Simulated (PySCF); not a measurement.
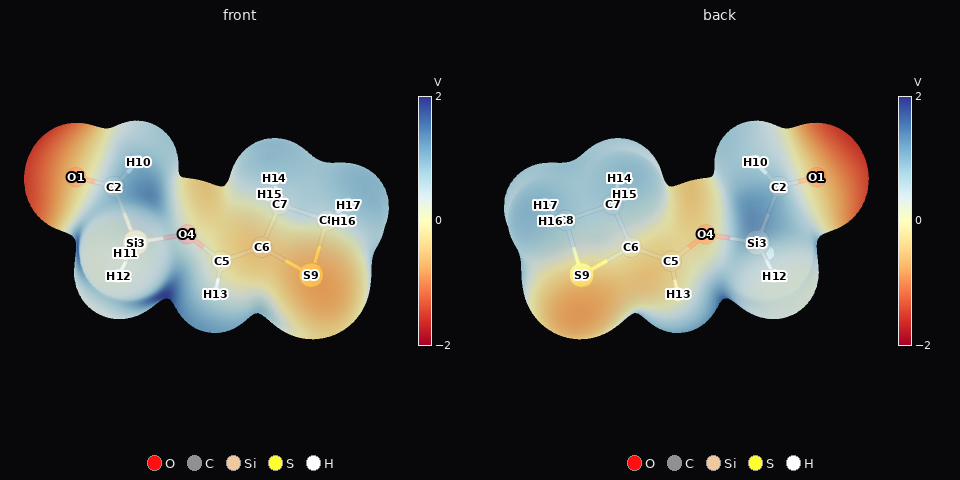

Figure 1: C$_{5}$H$_{8}$O$_{2}$SSi (SMILES O=C[SiH2]O/C=C1\CCS1). The molecular electrostatic potential painted on the density surface at 0.002 e/bohr³, seen from the front and from behind; red is negative and blue positive.

Geometry: GFN2-xTB.

Theory: PBE0/pcSseg-1, SCF density, gas phase, non-relativistic (PySCF).

Input

```
{"job": {"kind": "nmr", "xc": "PBE0", "basis": "pcSseg-1"}, "charge": 0, "multiplicity": 1}
O     -4.613569     0.837729     0.020238
C     -3.414251     0.733874     0.016943
Si    -2.514035    -0.924655    -0.274532
O     -0.976839    -0.427492    -0.120959
C      0.196501    -1.104276    -0.218112
C      1.356416    -0.488262    -0.034689
C      1.736819     0.924066     0.290762
C      3.243775     0.647279     0.293297
S      2.995139    -1.130999    -0.105534
H     -2.791770     1.640016     0.190169
H     -2.884085    -1.910582     0.740762
H     -2.796212    -1.449110    -1.610878
H      0.140213    -2.157974    -0.450069
H      1.349148     1.259089     1.253864
H      1.420976     1.637896    -0.471295
H      3.809126     1.152672    -0.485387
H      3.735648     0.772759     1.254434
```

Command:

```sh
OMP_NUM_THREADS=1 python probes_run.py task.json out
```

> Describe the electrostatic potential map.

The most negative region (about −1.5 V) lies over O1, the most positive (about +1.8 V) over Si3. O1 is a likely acceptor of a hydrogen bond.

> How polar is the molecule by this calculation?

Its dipole moment is 2.36 D.

Timing: the PBE0/pcSseg-1 NMR shielding run behind this (17 atoms in its input) took 63 s (wall time) on one thread of Intel Xeon, with a peak memory of 1 GiB. The host was shared with other jobs, which can slow a run.
